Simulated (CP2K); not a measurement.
# CH3F2Ga (SMILES [CH3][Ga]([F])[F]) at PM6

What is the vertical ionisation energy of CH3F2Ga at PM6? 

Program for the calculation: CP2K 2026.2.

4 further runs of the same task are left out: 1 that didn't finish, 3 set aside as unsound or not needed.

## Step 1: Starting point

The species is CH3F2Ga (7 atoms), meant as a singlet with charge 0. SMILES: `[CH3][Ga]([F])[F]`. The shape is that of a PBE0-D4/def2-TZVP optimisation.

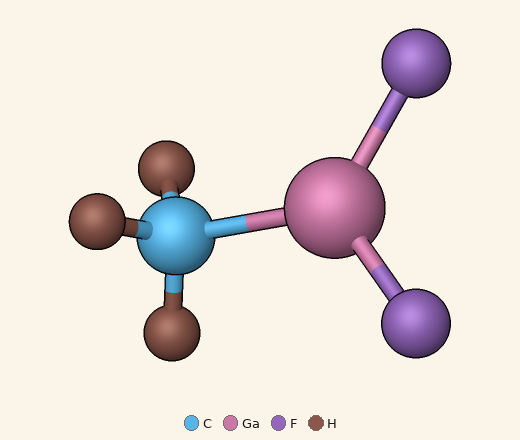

The structure, seen from a chosen angle (carbon blue, gallium pink, fluorine purple, hydrogen brown).

## Step 2: Energy and forces at PM6

mol.inp

```
&global
  project_name mol
  run_type ENERGY_FORCE
  print_level MEDIUM
&end global

&force_eval
  method Quickstep
  &dft
    &qs
      method PM6
      eps_default 1.0E-10
      &se
        &coulomb
          cutoff [angstrom] 50
          rc_range [angstrom] 0
        &end coulomb
        &exchange
          cutoff [angstrom] 50
          rc_range [angstrom] 0
        &end exchange
      &end se
    &end qs
    &poisson
      periodic NONE
      poisson_solver ANALYTIC
    &end poisson
    &scf
      scf_guess ATOMIC
      eps_scf 1.0E-06
      max_scf 80
      added_mos 4
      &diagonalization
        algorithm STANDARD
      &end diagonalization
      &mixing
        method DIRECT_P_MIXING
        alpha 0.4
      &end mixing
    &end scf
    &print
      &moments
        periodic F
        reference COM
        max_moment 1
      &end moments
      &mo ON
        energies T
        occupation_numbers T
        ndigits 6
        &each
          qs_scf 0
        &end each
        add_last NUMERIC
      &end mo
      &hirshfeld OFF
      &end hirshfeld
    &end print
  &end dft
  &subsys
    &cell
      abc 18.6 19.8 18.5
      periodic NONE
    &end cell
    &coord
      UNIT bohr
      C     -0.6283339     1.6259204    -0.4720536
      Ga     0.6245545    -1.6707069     0.4930295
      F      2.5817438    -2.2500969     3.0881904
      F     -0.0285349    -4.4784619    -1.1166392
      H     -2.3840785     1.4337352    -1.5295443
      H     -0.9350365     2.7805430     1.2048894
      H      0.7694965     2.5592561    -1.6674943
    &end coord
    &topology
      &center_coordinates
      &end center_coordinates
    &end topology
  &end subsys
  &print
    &forces ON
    &end forces
  &end print
&end force_eval
```

Launch:

```
$ OMP_NUM_THREADS=1 cp2k.psmp mol.inp > mol.out
```

Log:

```text
CP2K| version string:                                       CP2K version 2026.2
[...]
 GLOBAL| Method name                                                        CP2K
[...]
 GLOBAL| Run type                                                   ENERGY_FORCE
[...]
                             - Atoms:                                          7
[...]
                             - Spherical basis functions:                     19
[...]
 Number of electrons:                                                         24
[...]
     1 P_Mix/Diag. 0.40E+00    0.0     0.73021355       -38.6334316527 -3.86E+01
[...]
    18 DIIS/Diag.  0.12E-06    0.0     0.00000034       -42.8845718678 -1.10E-11
  *** SCF run converged in    18 steps ***
  Core-core repulsion energy [eV]:                           1182.32897455185048
  Core Hamiltonian energy [eV]:                             -1955.64607241048134
  Two-electron integral energy [eV]:                         -787.26289751781553
  Electronic energy [eV]:                                   -2349.27752116938927
  Total energy [eV]:                                        -1166.94854661753857
  Atomic reference energy [eV]:                              1161.10710824747753
  Heat of formation [kcal/mol]:                              -134.70677961267373
[...]
 SE_DIPOLE| Moment [Debye]          1.31178610      -3.53715444       1.04877856
 SE_DIPOLE| Derivative [a.u.]       0.00000000       0.00000000       0.00000000
 ENERGY| Total FORCE_EVAL ( QS ) energy [hartree]            -42.884571867754602
 FORCES| Atomic forces [hartree/bohr]
 FORCES|   Atom     x               y               z               |f|
 FORCES|      1  6.08422297E-03 -1.48386088E-02  4.12435040E-03   1.65593583E-02
 FORCES|      2  6.50964057E-04 -1.72791035E-03  5.00906938E-04   1.91320050E-03
 FORCES|      3 -1.50269933E-03  2.01592751E-04 -2.03564851E-03   2.53822965E-03
 FORCES|      4  6.27799839E-04  2.03849391E-03  1.40048025E-03   2.55165338E-03
 FORCES|      5 -6.89285397E-03  2.30697402E-03 -3.81588938E-03   8.20942001E-03
 FORCES|      6 -2.54672176E-03  6.38567569E-03  4.56197622E-03   8.25071347E-03
 FORCES|      7  3.57928819E-03  5.63378276E-03 -4.73617591E-03   8.18426382E-03
 FORCES| Sum    -9.71445147E-17  5.55111512E-17 -2.91433544E-16
 FORCES| Total atomic force                                       3.12173117E-16
[...]
```

Wall time 0.28 s (1 thread of Arm Neoverse V1, shared host).

## Step 3: The doublet cation

qs.inp

```
&GLOBAL
  PROJECT_NAME qs
  RUN_TYPE ENERGY_FORCE
  PRINT_LEVEL MEDIUM
&END GLOBAL
&FORCE_EVAL
  METHOD QS
  &DFT
    CHARGE 1
    MULTIPLICITY 2
    LSD T
    &QS
      METHOD PM6
      EPS_DEFAULT 1.0E-10
      &SE
        &COULOMB
          CUTOFF [angstrom] 50
          RC_RANGE [angstrom] 0
        &END COULOMB
        &EXCHANGE
          CUTOFF [angstrom] 50
          RC_RANGE [angstrom] 0
        &END EXCHANGE
      &END SE
    &END QS
    &POISSON
      PERIODIC NONE
      POISSON_SOLVER ANALYTIC
    &END POISSON
    &SCF
      SCF_GUESS ATOMIC
      EPS_SCF 1.0E-06
      MAX_SCF 30
      &OT
        MINIMIZER DIIS
        PRECONDITIONER FULL_ALL
      &END OT
      &OUTER_SCF
        EPS_SCF 1.0E-06
        MAX_SCF 10
      &END OUTER_SCF
    &END SCF
    &PRINT
      &MOMENTS
        PERIODIC F
        REFERENCE COM
        MAX_MOMENT 1
      &END MOMENTS
      &MO_CUBES
        NLUMO 3
        NHOMO -1
        WRITE_CUBE F
      &END MO_CUBES
      &HIRSHFELD OFF
      &END HIRSHFELD
    &END PRINT
  &END DFT
  &SUBSYS
    &CELL
      ABC 18.6 19.8 18.5
      PERIODIC NONE
    &END CELL
    &COORD
      UNIT bohr
      C     -0.6283339     1.6259204    -0.4720536
      Ga     0.6245545    -1.6707069     0.4930295
      F      2.5817438    -2.2500969     3.0881904
      F     -0.0285349    -4.4784619    -1.1166392
      H     -2.3840785     1.4337352    -1.5295443
      H     -0.9350365     2.7805430     1.2048894
      H      0.7694965     2.5592561    -1.6674943
    &END COORD
    &TOPOLOGY
      &CENTER_COORDINATES
      &END CENTER_COORDINATES
    &END TOPOLOGY
  &END SUBSYS
  &PRINT
    &FORCES ON
    &END FORCES
  &END PRINT
&END FORCE_EVAL
```

Launch:

```
$ OMP_NUM_THREADS=1 cp2k.psmp -i qs.inp -o qs.out
```

Log:

```text
CP2K| version string:                                       CP2K version 2026.2
[...]
 GLOBAL| Method name                                                        CP2K
[...]
 GLOBAL| Run type                                                   ENERGY_FORCE
[...]
                             - Atoms:                                          7
[...]
                             - Spherical basis functions:                     19
[...]
 Number of electrons:                                                         12
[...]
     1 OT DIIS     0.15E+00    0.0     0.24061571       -38.6182694632 -3.86E+01
[...]
    10 OT DIIS     0.15E+00    0.0     0.00000088       -42.4291036278 -1.15E-10
  *** SCF run converged in    10 steps ***
  Core-core repulsion energy [eV]:                           1182.32897455185048
  Core Hamiltonian energy [eV]:                             -1889.78260952946289
  Two-electron integral energy [eV]:                         -894.20198105788825
  Electronic energy [eV]:                                   -2336.88360005840696
  Total energy [eV]:                                        -1154.55462550655670
  Atomic reference energy [eV]:                              1161.10710824747753
  Heat of formation [kcal/mol]:                               151.10385363662760
[...]
 SE_DIPOLE| Moment [Debye]          2.06433126      -5.53717860       1.63922145
 SE_DIPOLE| Derivative [a.u.]       0.00000000       0.00000000       0.00000000
 *** WARNING in qs_scf_post_se.F:140 :: Printing of MO cube files not ***
 *** implemented for Semi-Empirical method.                           ***
 ENERGY| Total FORCE_EVAL ( QS ) energy [hartree]            -42.429103628089528
 FORCES| Atomic forces [hartree/bohr]
 FORCES|   Atom     x               y               z               |f|
 FORCES|      1 -1.99856613E-02  5.34201625E-02 -1.58260742E-02   5.91912582E-02
 FORCES|      2  2.59436875E-02 -6.73276431E-02  1.96173476E-02   7.47725001E-02
 FORCES|      3 -5.78359804E-03  1.16699298E-02 -5.19320740E-03   1.40216500E-02
 FORCES|      4 -3.85695621E-03  1.33149410E-02 -2.09008541E-03   1.40189950E-02
 FORCES|      5 -1.65910449E-02 -1.29432811E-02 -8.49692221E-03   2.26933687E-02
 FORCES|      6 -1.92317870E-04  2.30164831E-03  2.26694686E-02   2.27868247E-02
 FORCES|      7  2.04658908E-02 -4.35757386E-04 -1.06805270E-02   2.30893098E-02
 FORCES| Sum     4.99600361E-16 -5.82867088E-16 -9.71445147E-17
 FORCES| Total atomic force                                       7.73803347E-16
[...]
```

Run time: 0.88 s. Hardware: 1 thread of Arm Neoverse V1, shared host.

## Step 4: Results

At PM6:

| quantity | value |
| --- | --- |
| singlet CH3F2Ga: total energy | -42.88457 Eh |
| singlet CH3F2Ga: dipole moment | 3.92 D |
| singlet CH3F2Ga: HOMO energy | -12.75 eV |
| singlet CH3F2Ga: LUMO energy | -0.77 eV |
| singlet CH3F2Ga: HOMO–LUMO gap | 11.98 eV |
| singlet CH3F2Ga: heat of formation at this unrelaxed shape | -134.7 kcal/mol |
| singlet CH3F2Ga: largest force on an atom | 0.852 eV/Å |
| doublet cation: total energy | -42.42910 Eh |
| doublet cation: heat of formation at this unrelaxed shape | 151.1 kcal/mol |
| doublet cation: largest force on an atom | 3.845 eV/Å |
| vertical ionisation energy (to the doublet cation) | 12.394 eV |

Removing an electron at fixed nuclei costs 12.39 eV (1196 kJ/mol). The largest force (singlet CH3F2Ga) is 0.85 eV/Å: the shape isn't a stationary point for this species at this level.
